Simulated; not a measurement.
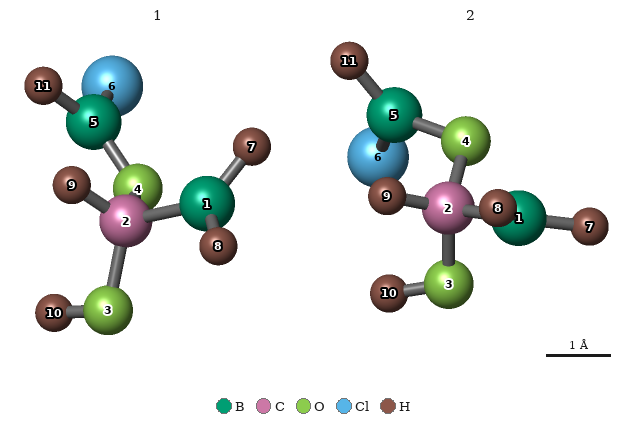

Two geometries of CH5B2ClO2, drawn at one scale. One is the start of a relaxation, the other its converged end. Style: ball-and-stick. Shown from a free direction.

These are results of RKS BHLYP-D4/STO-3G, not measurements. (no spin polarisation; force threshold 0.02 eV/Å; at most 40 steps)

**Which geometry has the lower energy?**

Structure 1 is the relaxed one. The run prepares the start of a later molecular dynamics calculation, from a guessed geometry. The atom that moves furthest after the best rigid fit is Cl6 (1.34 Å). By element the largest moves are Cl 1.34 Å, H 1.32 Å, O 0.90 Å, B 0.27 Å, C 0.25 Å. Near-neighbour distances that change, for instance: O4–B5 1.407 → 1.325 Å, C2–O4 1.409 → 1.474 Å, C2–O3 1.380 → 1.437 Å, B5–Cl6 1.846 → 1.792 Å. Bond angles that change, for instance: C2–O4–B5 113.3° → 120.1°, B1–C2–O3 104.9° → 110.7°, C2–O3–H10 107.6° → 103.4°. Among other motions, groups turn about O4–B5 by about 85°, B1–C2 by about 85°, C2–O4 by about 50°. The energy falls by 129.0 kJ/mol in 24 accepted moves (30 points after the start). The largest force component goes from 3.1 to 0.017 eV/Å. The line search rejected the trial steps at points 9, 15, 16, 20, 27, 29 of the run, counted from 0. The forces were under the threshold at step 26 (counted from 0), but the run went on from there.

Limits of the set-up: STO-3G is a minimal basis, so the numbers are rough.

Cost: the BHLYP-D4/STO-3G relaxation behind this (11 atoms in its input) needed 73 s on one thread of Arm Neoverse V1, with a peak memory of 0.14 GiB. Launch command: `dft run input.yaml --threads 1 --pin off --max-ram 2048MiB --backend cpu --events-out ev --progress --plain --runs-dir out`. The host was shared, so the time is rough. The program was a development build.
